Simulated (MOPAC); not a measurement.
**PM7- run of Te2 (ditellurium)**

What is the adiabatic ionisation energy of Te2 (ditellurium) at PM7-? 

Program for the calculation: MOPAC 23.2.5.

10 further runs of the same task are left out: 1 that didn't finish, 9 set aside as unsound or not needed.

## Step 1: The system as given

Te2 has 2 atoms, charge 0, and is taken as a triplet. As SMILES, `[Te]=[Te]`. All atoms were displaced at random from a relaxed shape. The run starts from this shape.

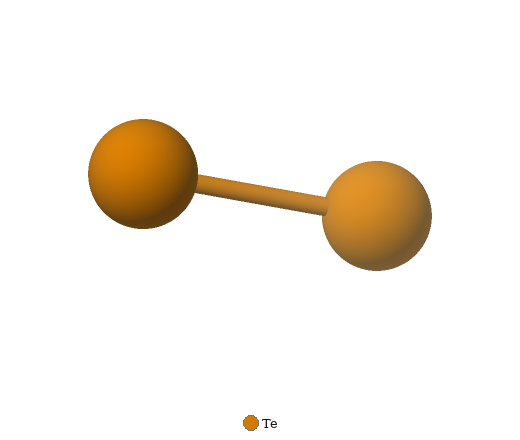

The structure, seen from a chosen angle (tellurium orange).

## Step 2: A geometry optimisation at PM7-

Input file calc.mop:

```
PM7- MULLIK TRIPLET UHF GNORM=0.05 PRECISE DISP CYCLES=300 THREADS=1 AUX(PRECISION=6)
Te2
[Te]=[Te]
Te     0.019703     0.006517    -0.022605
Te     0.009778    -0.001850     2.589562
```

Launch:

```bash
mopac calc.mop
```

calc.out:

```text
MOPAC v23.2.5
PM7- CALCULATION RESULTS
[...]
 *  GNORM      - EXIT WHEN GRADIENT NORM DROPS BELOW 0.050
[...]
           Empirical Formula: Te2  =     2 atoms
      MOLECULAR POINT GROUP   :   D*h
[...]
 CYCLE:     1 TIME:   0.000 TIME LEFT:  2.00D  GRAD.:   182.200 HEAT:  50.26542
[...]
 CYCLE:     7 TIME:   0.004 TIME LEFT:  2.00D  GRAD.:     0.001 HEAT:  36.25903
[...]
     SCF FIELD WAS ACHIEVED
[...]
                              SUM =         36.25903 KCAL/MOL = FINAL HEAT OF FORMATION
          TOTAL ENERGY            =       -514.00729 EV
          ELECTRONIC ENERGY       =       -723.54925 EV
          CORE-CORE REPULSION     =        209.54196 EV
          COSMO AREA              =        109.13 SQUARE ANGSTROMS
          COSMO VOLUME            =         99.96 CUBIC ANGSTROMS
          GRADIENT NORM           =          0.00067          =       0.00048 PER ATOM
          IONIZATION POTENTIAL    =          8.095185 EV
          ALPHA SOMO LUMO (EV)    =         -8.402  1.960
          BETA  SOMO LUMO (EV)    =         -8.095 -1.114
          NO. OF ALPHA ELECTRONS  =          7
          NO. OF BETA  ELECTRONS  =          5
          MOLECULAR WEIGHT        =        255.2000         POINT GROUP:  D*h
[...]
                             CARTESIAN COORDINATES
   1   Te        0.019530758     0.006307185     0.069209765
   2   Te        0.009950242    -0.001640185     2.497747235
           Empirical Formula: Te2  =     2 atoms
      MOLECULAR POINT GROUP   :   D*h
[...]
              NET ATOMIC CHARGES AND DIPOLE CONTRIBUTIONS
  ATOM NO.   TYPE          CHARGE      No. of ELECS.   s-Pop       p-Pop
    1         Te          -0.000000        6.0000     1.95727     4.04273
    2         Te           0.000000        6.0000     1.95727     4.04273
 DIPOLE           X         Y         Z       TOTAL
 POINT-CHG.    -0.000    -0.000     0.000     0.000
 HYBRID         0.000     0.000    -0.000     0.000
 SUM           -0.000    -0.000     0.000     0.000
[...]
                    (S**2)  =    2.000675
[...]
 * JOB ENDED NORMALLY *
[...]
```

It took 0.04 s on 1 thread of Arm Neoverse N1, shared host.

Step by step:

```csv
step,energy from the first frame kept (eV),largest force (eV/Å)
0,0.0000,5.5868
1,-0.3137,6.4700
2,-0.5449,2.2662
3,-0.6031,0.6327
4,-0.6073,0.1026
5,-0.6074,0.0037
6,-0.6074,0.0000
```

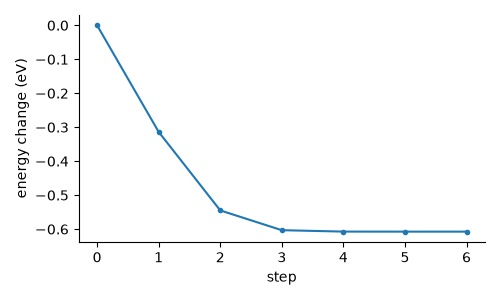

Energy along the run.

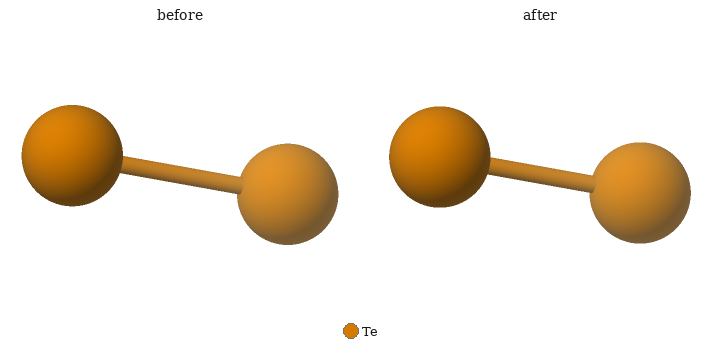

Before and after, at one scale.

After the run. Bond lengths: Te1–Te2 2.429 Å.

## Step 3: The doublet cation: a structure relaxation at PM7-

Input file run.mop:

```
PM7- UHF CHARGE=1 DISP GNORM=0.05 CYCLES=300 DOUBLET AUX(PRECISION=6) THREADS=1
job Te2

Te     0.019531 1     0.006307 1     0.069210 1
Te     0.009950 1    -0.001640 1     2.497747 1
```

Launch:

```bash
mopac run.mop
```

run.out:

```text
MOPAC v23.2.5
PM7- CALCULATION RESULTS
[...]
 *  GNORM      - EXIT WHEN GRADIENT NORM DROPS BELOW 0.050
[...]
           Empirical Formula: Te2  =     2 atoms
      MOLECULAR POINT GROUP   :   D*h
[...]
 CYCLE:     1 TIME:   0.000 TIME LEFT:  2.00D  GRAD.:     9.853 HEAT:  229.3986
[...]
 CYCLE:     4 TIME:   0.000 TIME LEFT:  2.00D  GRAD.:     0.001 HEAT:  229.3775
[...]
     SCF FIELD WAS ACHIEVED
[...]
                              SUM =        229.37751 KCAL/MOL = FINAL HEAT OF FORMATION
          TOTAL ENERGY            =       -505.63288 EV
          ELECTRONIC ENERGY       =       -715.77976 EV
          CORE-CORE REPULSION     =        210.14688 EV
          COSMO AREA              =        109.10 SQUARE ANGSTROMS
          COSMO VOLUME            =         99.91 CUBIC ANGSTROMS
          GRADIENT NORM           =          0.00126          =       0.00089 PER ATOM
          IONIZATION POTENTIAL    =         14.520575 EV
          ALPHA SOMO LUMO (EV)    =        -14.522 -8.347
          BETA  SOMO LUMO (EV)    =        -14.521 -8.064
          NO. OF ALPHA ELECTRONS  =          6
          NO. OF BETA  ELECTRONS  =          5
          MOLECULAR WEIGHT        =        255.2000         POINT GROUP:  D*h
[...]
                             CARTESIAN COORDINATES
   1   Te        0.019527003     0.006304206     0.072218442
   2   Te        0.009953997    -0.001637206     2.494738558
           Empirical Formula: Te2  =     2 atoms
      MOLECULAR POINT GROUP   :   D*h
[...]
              NET ATOMIC CHARGES AND DIPOLE CONTRIBUTIONS
  ATOM NO.   TYPE          CHARGE      No. of ELECS.   s-Pop       p-Pop
    1         Te           0.500000        5.5000     1.96356     3.53644
    2         Te           0.500000        5.5000     1.96356     3.53644
 DIPOLE           X         Y         Z       TOTAL
 POINT-CHG.    -0.000    -0.000     0.000     0.000
 HYBRID         0.000     0.000    -0.000     0.000
 SUM           -0.000    -0.000     0.000     0.000
[...]
                    (S**2)  =    0.750146
[...]
 * JOB ENDED NORMALLY *
[...]
```

Run time: 0.04 s. Hardware: 1 thread of Arm Neoverse N1, shared host.

Step by step:

```csv
step,energy from the first frame kept (eV),largest force (eV/Å)
0,0.0000,0.3021
1,-0.0007,0.1383
2,-0.0009,0.0022
3,-0.0009,0.0000
```

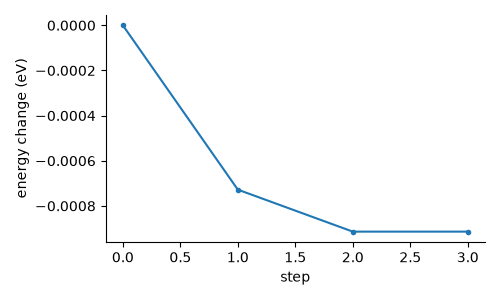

Energy along the run.

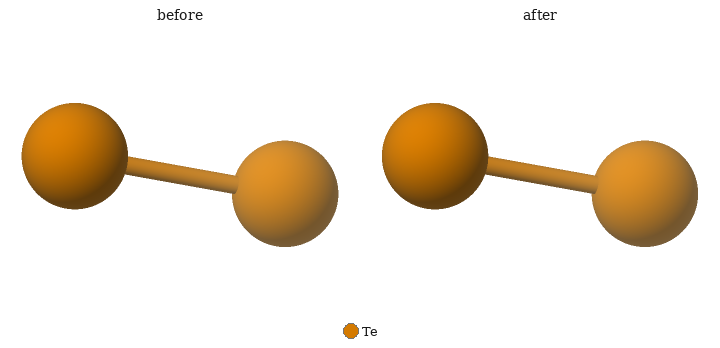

Before and after, at one scale.

After the run. Bond lengths: Te1–Te2 2.423 Å.

## Step 4: What came out

At PM7-:

| quantity | value |
| --- | --- |
| run 1, PM7-: total energy at the end | -18.88942 Eh |
| run 1, PM7-: dipole moment | 0.00 D |
| run 1, PM7-: HOMO energy (over α and β) | -8.10 eV |
| run 1, PM7-: LUMO energy (over α and β) | -1.11 eV |
| run 1, PM7-: bond length | 2.429 Å |
| run 1, PM7-: heat of formation | 36.3 kcal/mol |
| run 1, PM7-: ⟨S²⟩ | 2.001 |
| doublet cation: total energy at the end | -18.58167 Eh |
| doublet cation: HOMO energy (over α and β) | -14.52 eV |
| doublet cation: LUMO energy (over α and β) | -8.35 eV |
| doublet cation: bond length | 2.423 Å |
| doublet cation: heat of formation | 229.4 kcal/mol |
| doublet cation: ⟨S²⟩ | 0.750 |
| adiabatic ionisation energy (to the doublet cation, no zero-point term) | 8.374 eV |

**Reading.** The adiabatic ionisation energy (to the doublet cation, no zero-point term) is 8.37 eV (808 kJ/mol). The optimisation (run 1, PM7-) took 6 steps and changed the energy by -0.607 eV. The optimisation (doublet cation) took 3 steps and changed the energy by -0.001 eV.
